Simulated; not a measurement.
# Simulated STM of Ag(100)-(2x1)-Bi surface alloy, part 2 of 3

What would an STM show on Ag(100)-(2x1)-Bi surface alloy at several biases?

Plane-wave DFT, LDA, built-in PAW (the session's first sound run).

So far, work function, upper face (eV): step 2 (relaxing the slab) 4.16.

### 3. Band densities for the images

This step: plane-wave DFT, LDA, built-in PAW; Tersoff-Hamann images.

In the Tersoff-Hamann model the current follows the density of the states between the Fermi level and the bias, at the tip's place. That density is a faint tail, so the mesh is dense, empty bands are added and converged tightly, and narrow windows give the spectrum.

Contents of input.yaml:

```yaml
crystal:
  lattice:
    - [5.7841334701, 0.0, 0.0]
    - [0.0, 2.8920667351, 0.0]
    - [0.0, 0.0, 23.483]
  atoms:
    - { symbol: Ag, position: [0.25, 0.5, 0.3619639739] }
    - { symbol: Ag, position: [0.75, 0.5, 0.3619639739] }
    - { symbol: Ag, position: [0.0, 0.0, 0.4490482477] }
    - { symbol: Ag, position: [0.5, 0.0, 0.4490482477] }
    - { symbol: Ag, position: [0.2548824825, 0.5, 0.5315655603] }
    - { symbol: Ag, position: [0.7451175175, 0.5, 0.5315655603] }
    - { symbol: Ag, position: [0.0, 0.0, 0.6114001704] }
    - { symbol: Bi, position: [0.5, 0.0, 0.6312416955] }
kpoints:
  mp_grid: { grid: [10, 20, 1] }
hamiltonian:
  xc: lda
scf:
  occupations: { method: fermi_dirac, width: 0.05 }
  convergence: { dr2_threshold: 1.0e-09 }
  n_extra_bands: 18
efield:
  axis: 3
  dipole_correction: true
  ramp_position: 0.97
  ramp_width: 0.06
output:
  band_densities:
    - { e_range: [-0.3, 0] }
    - { e_range: [-1.0, 0] }
    - { e_range: [-2.0, 0] }
    - { e_range: [0, 0.3] }
    - { e_range: [0, 1.0] }
    - { e_range: [0, 2.0] }
    - { e_range: [-2.0, -1.8] }
    - { e_range: [-1.8, -1.6] }
    - { e_range: [-1.6, -1.4] }
    - { e_range: [-1.4, -1.2] }
    - { e_range: [-1.2, -1.0] }
    - { e_range: [-1.0, -0.8] }
    - { e_range: [-0.8, -0.6] }
    - { e_range: [-0.6, -0.4] }
    - { e_range: [-0.4, -0.2] }
    - { e_range: [-0.2, 0.0] }
    - { e_range: [0.0, 0.2] }
    - { e_range: [0.2, 0.4] }
    - { e_range: [0.4, 0.6] }
    - { e_range: [0.6, 0.8] }
    - { e_range: [0.8, 1.0] }
    - { e_range: [1.0, 1.2] }
    - { e_range: [1.2, 1.4] }
    - { e_range: [1.4, 1.6] }
    - { e_range: [1.6, 1.8] }
    - { e_range: [1.8, 2.0] }
  band_residual_tolerance: 0.0001
  dos: { projected: true, e_range: [-5, 4] }
  write_potential: true
  write_density: true
  volumetric_format: npy
```

Launch:

```sh
$ dft run input.yaml --threads 4 --pin off --max-ram 6144MiB --backend cpu --events-out ev --progress --plain --runs-dir out
```

Numbers of over 12 decimals in the logs are rounded to 6 here.

Log:

```text
[...]
Crystal: 8 atoms, lattice volume = 392.826 Å³
Basis set: ecut = 420 eV, 7669 PW (Γ)
Bands: 92, of which v1, the nominal top of the filled ones, is band 74 counted from 1 (73 counted from 0)
Symmetry: 4 space group operations
[...]
k-points: 66 of 200
[...]
SCF iter   1: F=—  HF=-64290.531001 eV  |F-HF|=—  |Δ(HF+E_count)|=         —  Δρ=7.03e-3  dr2=1.82e-1  ethr=1.77e-3  p=0.018 e·Å  D=8.22e-3 V/Å  ΔV_dip=-0.19 eV  dr2_dipole=1.18e-4  V_vac-E_F(+/−)=4.33/4.52 eV  ⟨swp⟩=7.8  Hψ=26325  notcnv=0  defer=346
[...]
SCF iter  10: F=-64290.492244 eV  HF=-64290.492244 eV  |F-HF|=3.49e-10  |Δ(HF+E_count)|=   2.89e-9  Δρ=2.93e-7  dr2=4.78e-10  ethr=1.00e-12  p=0.041 e·Å  D=1.89e-2 V/Å  ΔV_dip=-0.44 eV  dr2_dipole=1.32e-12  V_vac-E_F(+/−)=4.17/4.61 eV  ⟨swp⟩=20.0  Hψ=28961  notcnv=0
SCF 1 converged in 10 iterations: F = -64290.492244 eV  dr2 = 4.78e-10
[...]
SCF converged after 10 iterations
Free energy (F): -64290.492244 eV
[...]
Internal energy: -64290.477144 eV  (E = F + TS)
E sigma→0 (E₀):  -64290.484694 eV
Entropy (-TS):   -0.015100 eV (-1.887 meV/atom)
Fermi energy:    3.394944 eV
Dipole field:    D = 0.018925 V/Å  (p = 0.041084 e·Å, saw-weighted, corrected)
Work function:   Φ+ = 4.1673 eV   Φ− = 4.6117 eV
[...]
--- Band table (eV; the first three rows and the last of 66) ---
  k-point 0: bands = [... 70 lower, 0.4585, 0.8335, 1.1681, 1.3855, 2.8096, 3.4186, 3.8763, 4.0631, ... 14 higher]
  k-point 1: bands = [... 70 lower, 0.4530, 0.9024, 1.2872, 1.4628, 2.8863, 3.4877, 3.9633, 4.1535, ... 14 higher]
  k-point 2: bands = [... 70 lower, 0.4748, 1.0675, 1.5589, 1.6530, 3.1023, 3.6758, 4.2107, 4.4156, ... 14 higher]
  k-point 65: bands = [... 70 lower, 3.1654, 3.5359, 3.6030, 4.0680, 4.6307, 4.6513, 4.9963, 5.8817, ... 14 higher]
--- Band densities, each state counted as filled ---
  window                                       electrons  max residual (eV)  cut levels
  e_range: [-0.3, 0]                            0.500000             4.2e-6           0
  e_range: [-1, 0]                              2.410000             4.2e-6           0
  e_range: [-2, 0]                              4.850000             4.2e-6           0
  e_range: [0, 0.3]                             0.820000             3.3e-5           0
  e_range: [0, 1]                               2.880000             4.6e-5           0
  e_range: [0, 2]                               5.310000             4.6e-5           0
  e_range: [-2, -1.8]                           0.390000             1.9e-6           0
  e_range: [-1.8, -1.6]                         0.580000             2.1e-6           0
  e_range: [-1.6, -1.4]                         0.480000             1.9e-6           0
  e_range: [-1.4, -1.2]                         0.440000             1.5e-6           0
  e_range: [-1.2, -1]                           0.550000             1.9e-6           0
  e_range: [-1, -0.8]                           0.450000             2.9e-6           0
  e_range: [-0.8, -0.6]                         0.600000             1.6e-6           0
  e_range: [-0.6, -0.4]                         0.580000             1.8e-6           0
  e_range: [-0.4, -0.2]                         0.530000             1.7e-6           0
  e_range: [-0.2, 0]                            0.250000             4.2e-6           0
  e_range: [0, 0.2]                             0.570000             2.6e-5           0
  e_range: [0.2, 0.4]                           0.390000             4.6e-5           0
  e_range: [0.4, 0.6]                           0.410000             3.2e-5           0
  e_range: [0.6, 0.8]                           0.730000             2.7e-5           0
  e_range: [0.8, 1]                             0.780000             3.0e-5           0
  e_range: [1, 1.2]                             0.600000             2.8e-5           0
  e_range: [1.2, 1.4]                           0.410000             2.3e-5           0
  e_range: [1.4, 1.6]                           0.340000             3.0e-5           0
  e_range: [1.6, 1.8]                           0.590000             3.0e-5           0
  e_range: [1.8, 2]                             0.490000             3.5e-5           0
```

The job ended after 78 s (4 threads of Intel Xeon Platinum 8259CL at 2.50GHz (Skylake/Cascade Lake), shared host; peak memory 2.7 GiB; 5.1 min of CPU time).

This step gave:

```yaml
energy_at_zero_smearing: -64290.4847 eV
work_function_upper_face: 4.167 eV
work_function_lower_face: 4.612 eV
decay_constant_at_minus_0p3_v: 1.181 Å⁻¹
decay_constant_at_minus_1_v: 1.204 Å⁻¹
decay_constant_at_minus_2_v: 1.234 Å⁻¹
decay_constant_at_plus_0p3_v: 1.099 Å⁻¹
decay_constant_at_plus_1_v: 1.021 Å⁻¹
decay_constant_at_plus_2_v: 0.9346 Å⁻¹
```

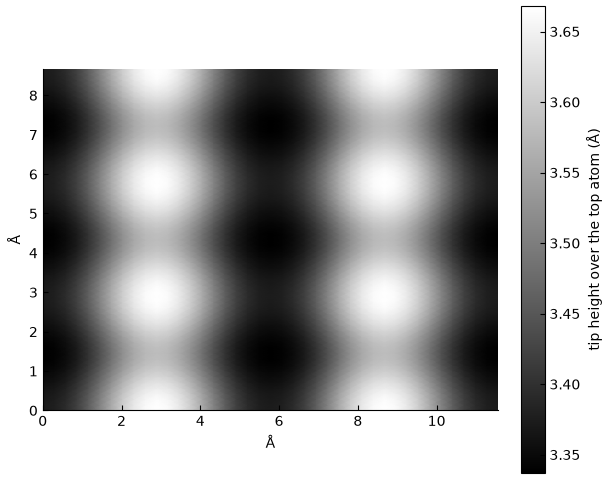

Tip height over the top atom over a1 and a2. Constant current at the density 4.871e-05 e/Å^3, sample bias +0.3 V. The cell is repeated, with its origin at the lower left corner.

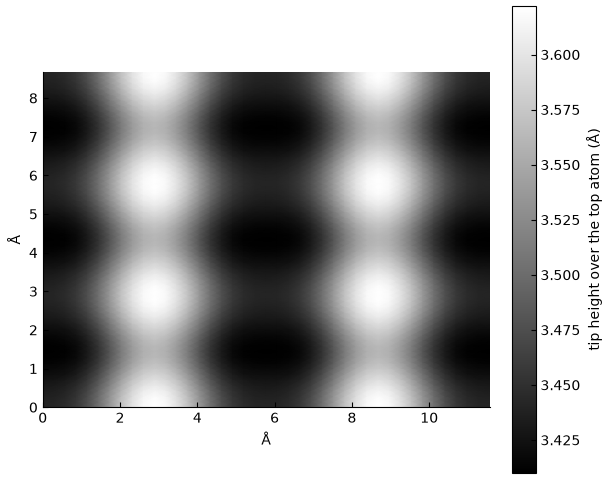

Tip height over the top atom over a1 and a2. Constant current at the density 5.948e-04 e/Å^3, sample bias +2 V. The cell is repeated, with its origin at the lower left corner.

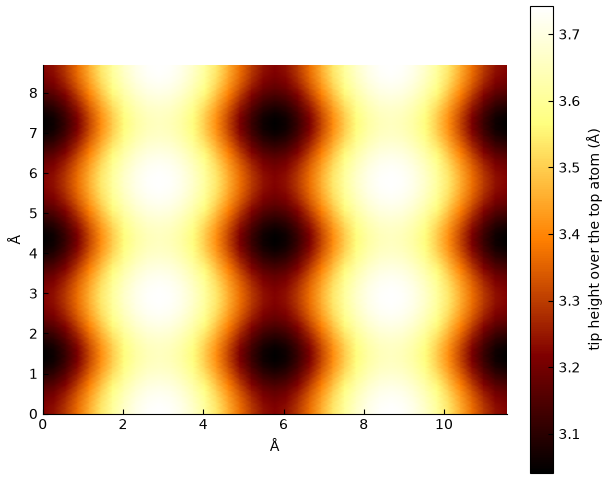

Tip height over the top atom over a1 and a2. Constant current at the density 1.849e-05 e/Å^3, sample bias -0.3 V. The cell is repeated, with its origin at the lower left corner.

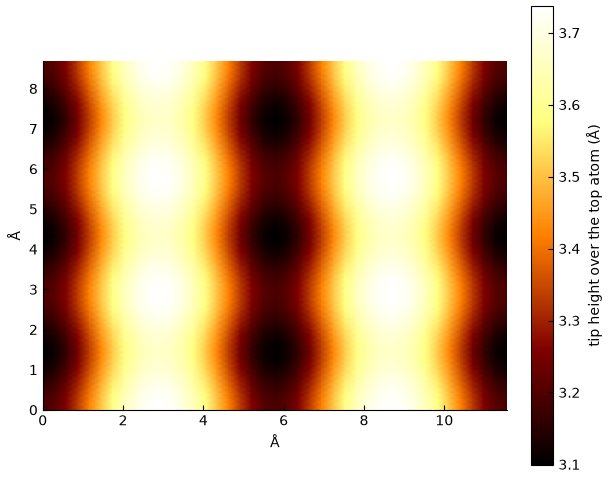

Tip height over the top atom over a1 and a2. Constant current at the density 8.226e-05 e/Å^3, sample bias -1 V. The cell is repeated, with its origin at the lower left corner.

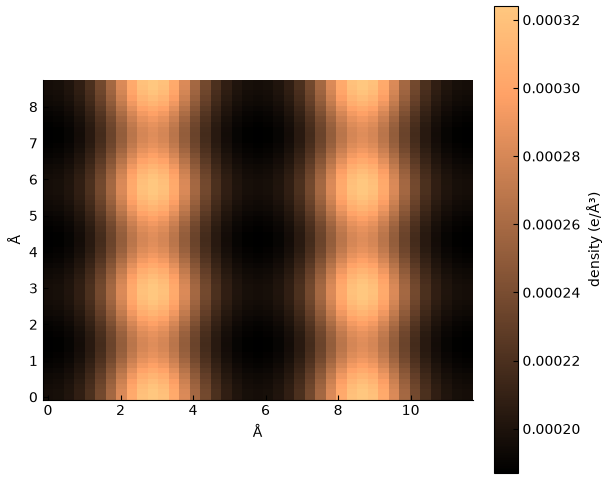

Density over a1 and a2. Constant height 3.5 Å over the top atom, sample bias +1 V. The cell is repeated, with its origin at the lower left corner.

Local density of states 4 A over the top atom against energy, zero at the Fermi level; values in e/(Å³ eV):

```csv
energy (eV),mean over the cell,over Bi (atom 8),over Ag (atom 7)
-1.90,9.4e-6,1.5e-5,5.6e-6
-1.70,1.5e-5,2.3e-5,8.8e-6
-1.50,1.8e-5,3.2e-5,8.7e-6
-1.30,7.1e-6,1.2e-5,4.4e-6
-1.10,2.1e-5,3.8e-5,9.3e-6
-0.90,3.2e-5,5.1e-5,1.8e-5
-0.70,3.1e-5,5.5e-5,1.5e-5
-0.50,1.1e-5,1.6e-5,7.9e-6
-0.30,3.1e-5,5.6e-5,1.6e-5
-0.10,1.9e-5,3.2e-5,9.0e-6
0.10,6.5e-5,8.5e-5,5.5e-5
0.30,5.0e-5,6.1e-5,4.6e-5
0.50,5.0e-5,6.3e-5,4.6e-5
0.70,1.2e-4,1.6e-4,8.3e-5
0.90,1.5e-4,1.7e-4,1.3e-4
1.10,1.2e-4,1.3e-4,1.2e-4
1.30,6.2e-5,7.7e-5,5.9e-5
1.50,1.2e-4,1.3e-4,1.1e-4
1.70,2.2e-4,2.5e-4,2.1e-4
1.90,2.2e-4,2.7e-4,1.8e-4
```

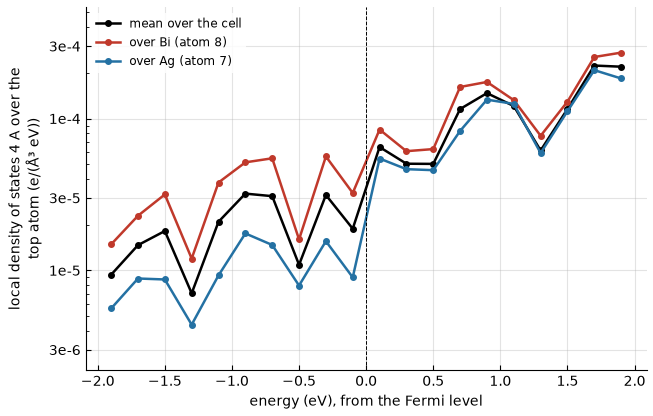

Local density of states 4 A over the top atom against energy.

States from 0 to 1 eV. Planar mean of the window's density against height over the top atom:

```
height over the top atom (Å)  planar mean of the window's density (e/Å³)
                        1.50                                     0.00988
                        1.75                                     0.00665
                        2.00                                     0.00433
                        2.25                                     0.00275
                        2.50                                     0.00172
                        2.75                                     0.00106
                        3.00                                      6.5e-4
                        3.25                                      3.9e-4
                        3.50                                      2.4e-4
                        3.75                                      1.4e-4
                        4.00                                      8.6e-5
                        4.25                                      5.1e-5
                        4.50                                      3.1e-5
                        4.75                                      1.8e-5
                        5.00                                      1.1e-5
                        5.25                                      6.6e-6
                        5.50                                      3.9e-6
                        5.75                                      2.4e-6
                        6.00                                      1.4e-6
                        6.25                                      8.5e-7
                        6.50                                      5.1e-7
                        6.75                                      3.1e-7
                        7.00                                      1.9e-7
```

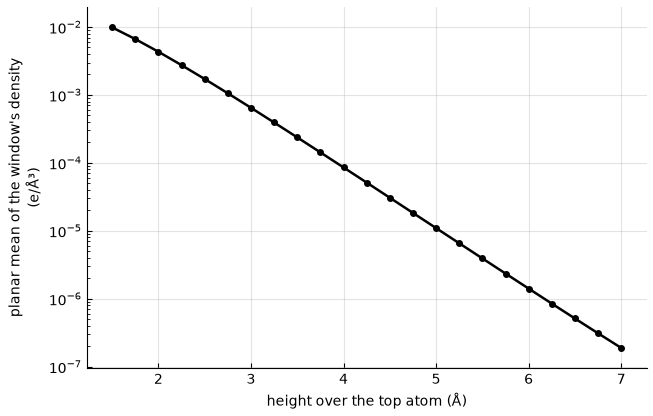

Planar mean of the window's density, plotted against height over the top atom.

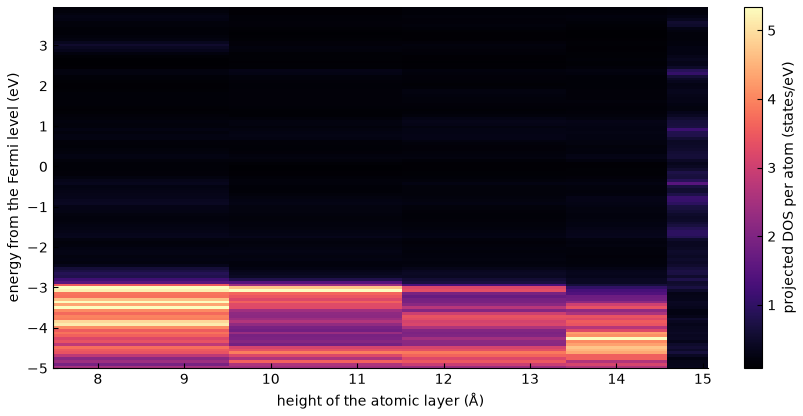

Projected DOS per atom over height of the atomic layer and energy from the Fermi level. Layers: Ag2 Ag2 Ag2 Ag Bi from below.

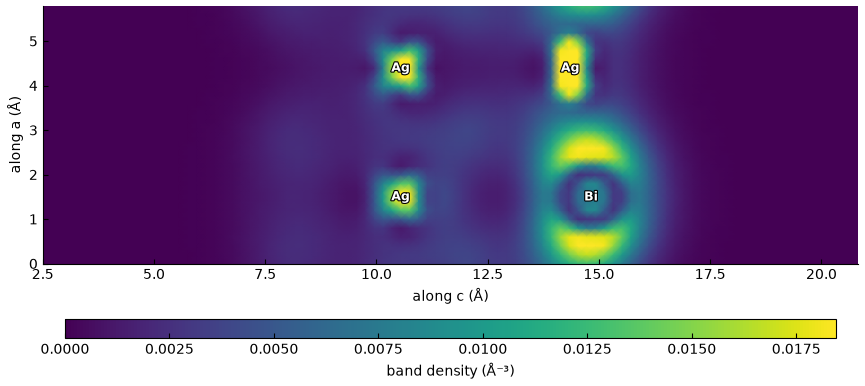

Band density in the ca plane at fractional y = 0.000, with atoms of Ag and Bi within 0.2 Å of it. The map starts off the cell's origin, so that atoms lie inside it. The far vacuum is left out of the map.

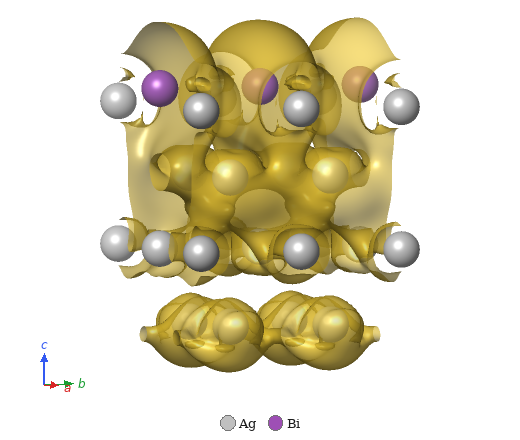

Surface of band density = 0.0023 Å⁻³, which holds about 70 % of the integral of its size. 1×2×1 cells are drawn.

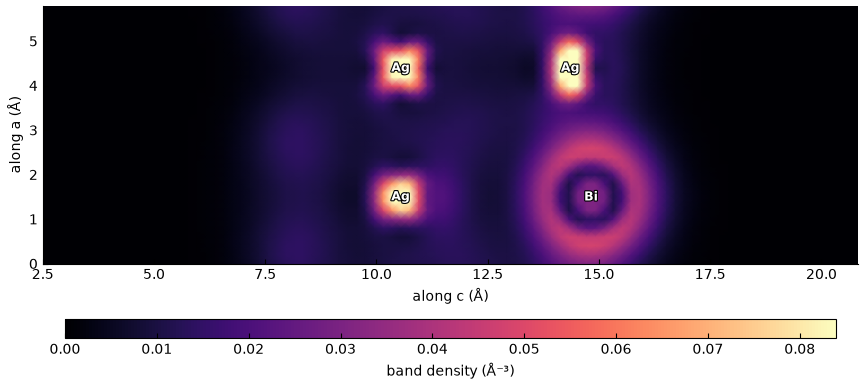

Band density in the ca plane at fractional y = 0.000, with atoms of Ag and Bi within 0.2 Å of it. The map starts off the cell's origin, so that atoms lie inside it. The far vacuum is left out of the map.

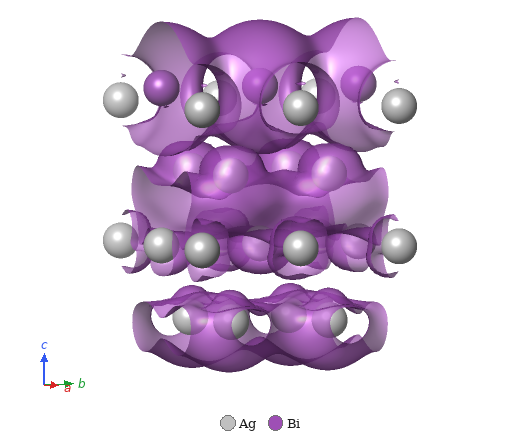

Surface of band density = 0.011 Å⁻³, which holds about 70 % of the integral of its size. 1×2×1 cells are drawn.

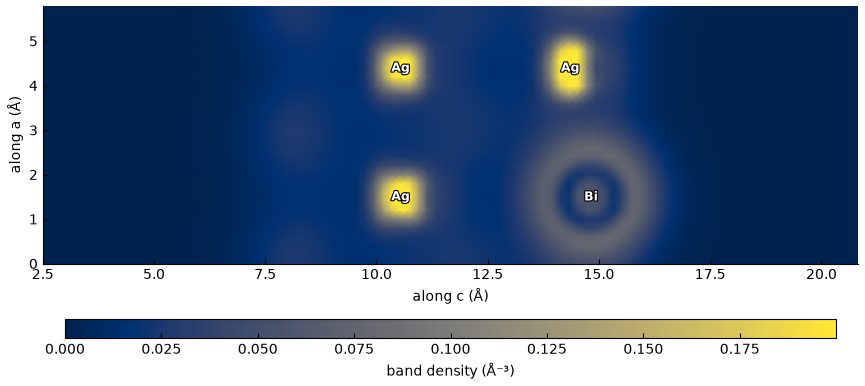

Band density in the ca plane at fractional y = 0.000, with atoms of Ag and Bi within 0.2 Å of it. The map starts off the cell's origin, so that atoms lie inside it. The far vacuum is left out of the map.

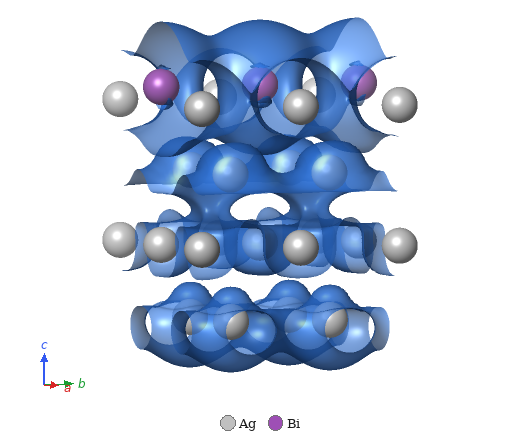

Surface of band density = 0.022 Å⁻³, which holds about 70 % of the integral of its size. 1×2×1 cells are drawn.

By hand: a state at energy E under a flat barrier decays with κ = 0.512 √(barrier in eV) Å⁻¹. For the window at +0.3 V the mean barrier is 4.17 − (+0.15) = 4.02 eV, so κ = 1.03 Å⁻¹ for states at the zone centre; the fit gives 1.10 Å⁻¹. It is larger, as for states with momentum along the surface, which decay faster.

Over the biases and setpoints the corrugation runs from 0.21 to 0.70 Å.

[end of part 2 of 3]

[Logs are printed without paths, hosts, clocks, repeated set-up lines and the standing remarks that a program may print on its own settings, such as how far it seeks lower states.]

[Hosts, paths, dates, database ids (printed as entryN), source tags and the programs' standing remarks are cut or masked in the printed files.]
